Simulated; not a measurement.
A series of calculations on H6C2SO2

### Relaxation

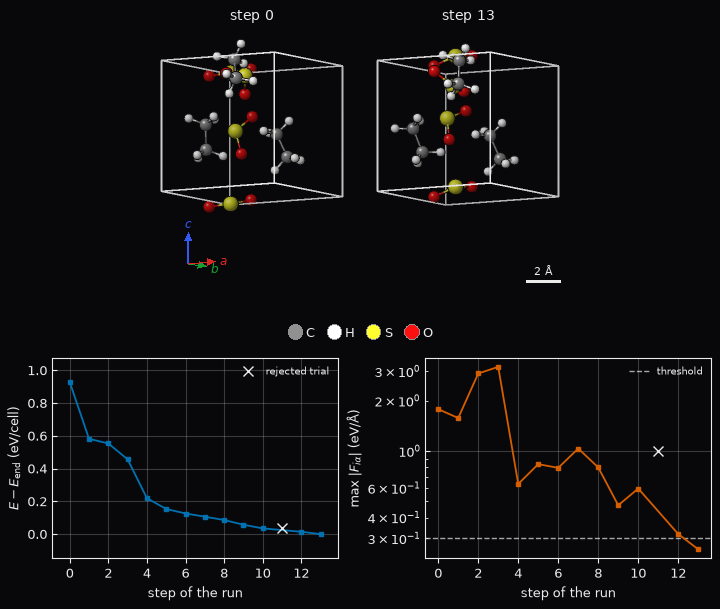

First and last geometry of a relaxation of an amorphous cell of composition H₆C₂SO₂, with the history of the run. The picture is a ball-and-stick view of the cell of the calculation, seen from a free direction.

The cell holds 3 C2H6 + 3 SO2. The run prepares the start of a later molecular dynamics calculation, from a guessed geometry.

The calculation used DFT PBE-D3(BJ), scalar-relativistic, plane waves, PAW. (plane-wave cutoff 420 eV; k-point mesh 1 × 1 × 1; occupations fermi dirac; smearing width 0.02 eV; no spin polarisation; atoms relaxed in a fixed cell; force threshold 0.3 eV/Å; at most 15 steps)

> Read the history and describe the run.

It converged. Over 12 accepted moves (13 points after the start) the energy falls by 0.929 eV per cell of the calculation. The largest force component goes from 1.8 to 0.26 eV/Å. The line search rejected the trial step at point 11 of the run, counted from 0. The largest move is that of an S atom, 1.17 Å along [1 0 2]. Largest moves by element: S 1.17 Å, O 1.01 Å, H 0.85 Å, C 0.66 Å. The cell doesn't change. Near-neighbour distances that change, for instance: O–S 1.477 → 1.451 Å, C–H 1.093 → 1.097 Å. Among the angles between lasting bonds that change: O–S–O 119.8° → 116.8°. Cost: 67 s on 1 thread of Arm Neoverse V1, with other jobs on the host, peak memory 0.5 GiB.

```csv
step,"E − E(0), meV/atom","largest force component, eV/Å",note
0,0.00,1.7822,
1,-10.50,1.5766,
2,-11.36,2.9130,
3,-14.30,3.1910,
4,-21.49,0.6356,
5,-23.48,0.8353,
6,-24.32,0.7934,
7,-24.91,1.0359,
8,-25.52,0.7984,
9,-26.40,0.4738,
10,-27.07,0.5969,
11,-26.99,1.0035,rejected
12,-27.70,0.3189,
13,-28.14,0.2583,
```

Limits of the set-up: the periodic images lie only 7.9 Å apart, so the values are limited by the cell's size.

### Dynamics

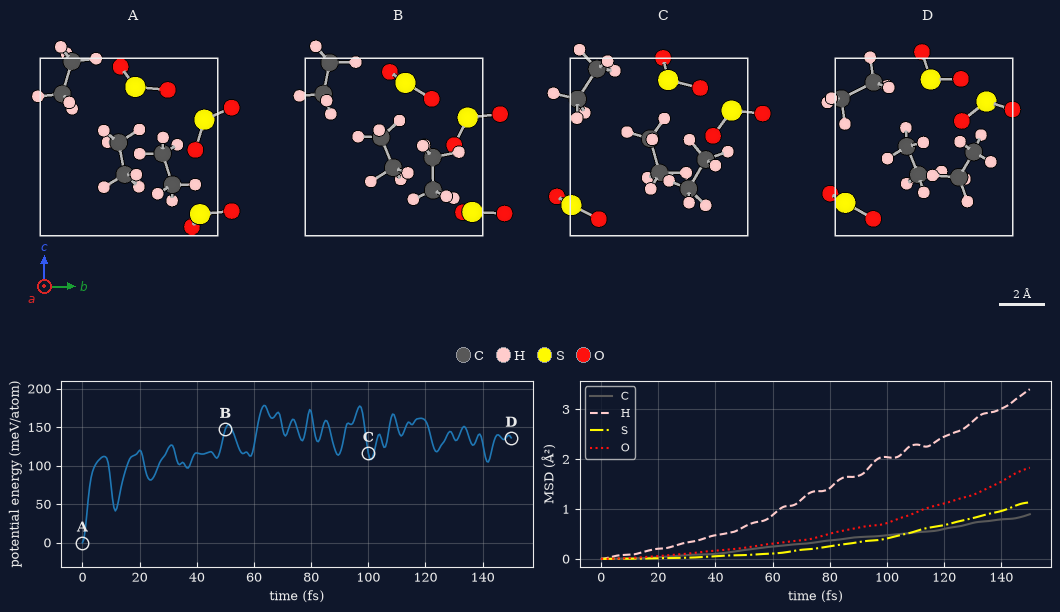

Molecular dynamics of a periodic cell with 3 C2H6 + 3 SO2 at 0.942 g/cm³, 150 fs long. Frames (A at 0 fs, B at 50 fs, C at 100 fs, D at 150 fs) and the history of the run. A ball-and-stick model of the simulation cell, seen along the a axis. Atoms that leave the cell re-enter on the other side.

Level of theory: DFT PBE-D3(BJ), scalar-relativistic, plane waves, PAW. Settings: plane-wave cutoff 420 eV; k-point mesh 1 × 1 × 1; Fermi-Dirac smearing 0.02 eV; Langevin thermostat (NVT); set temperature 1500 K; time step 0.5 fs; friction 0.02 per fs.

Question: What do the frames and curves show?

Answer: Root-mean-square distances from the starting positions over the second half, with the common drift of all atoms taken out: H 1.52 Å, O 1.01 Å, S 0.78 Å, C 0.76 Å. The heavy atoms stay within a fraction of a molecule's size of their starting places; so short a run doesn't tell a liquid from a solid. Over the second half the temperature averages 1633 K (spread ±141 K). The potential energy in the second half lies on average 141 meV per atom above the first frame.

Limits of the set-up: the periodic images lie only 7.9 Å apart, so the values are limited by the cell's size.

### Energy conservation

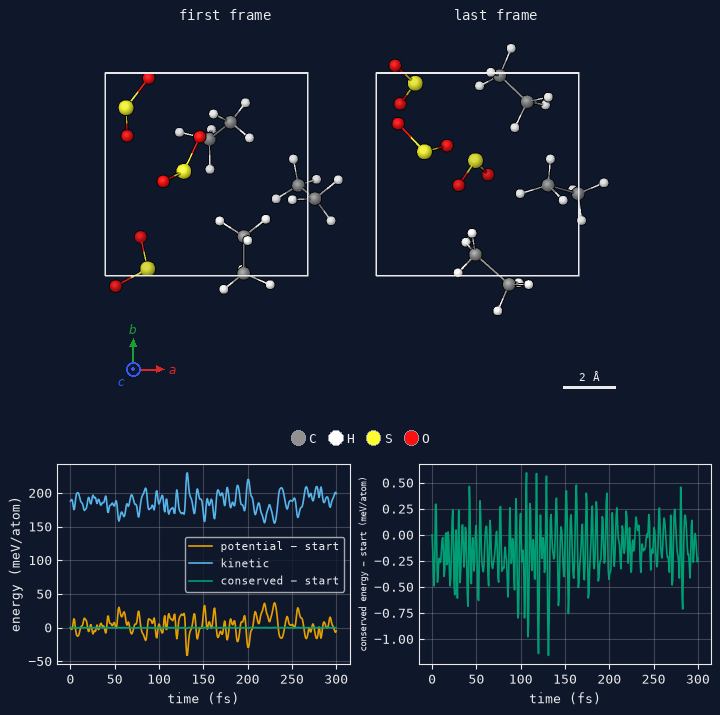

Molecular dynamics of a periodic cell with 3 C2H6 + 3 SO2 at 0.942 g/cm³, 300 fs long. It starts from the last geometry of an earlier run, with fresh velocities. A ball-and-stick model of the simulation cell, seen along the c axis.

Level of theory: DFT PBE-D3(BJ), scalar-relativistic, plane waves, PAW. Set-up: plane-wave cutoff 420 eV; k-point mesh 1 × 1 × 1; Fermi-Dirac smearing 0.02 eV; Nosé-Hoover thermostat (NVT); set temperature 1500 K; time step 0.75 fs; thermostat time 200.0 fs.

**Check the integration.**

The conserved quantity stays between −1.2 and 0.6 meV per atom of its start. A straight-line fit has a slope that amounts to +0.13 meV per atom over 300 fs (under 0.1 % of the mean kinetic energy), and the ripple about it is 2.1 % of the kinetic energy's fluctuation. With a drift under 2 % and a ripple under 7 %, the integration is accurate. Over the second half the temperature averages 1495 K (spread ±113 K). The potential energy in the second half lies on average 4.4 meV per atom above the first frame.

Limits of the set-up: the periodic images lie only 7.9 Å apart, so the values are limited by the cell's size.

Cost: 21 min on 1 thread of Arm Neoverse V1 (shared host), peak memory 0.48 GiB.
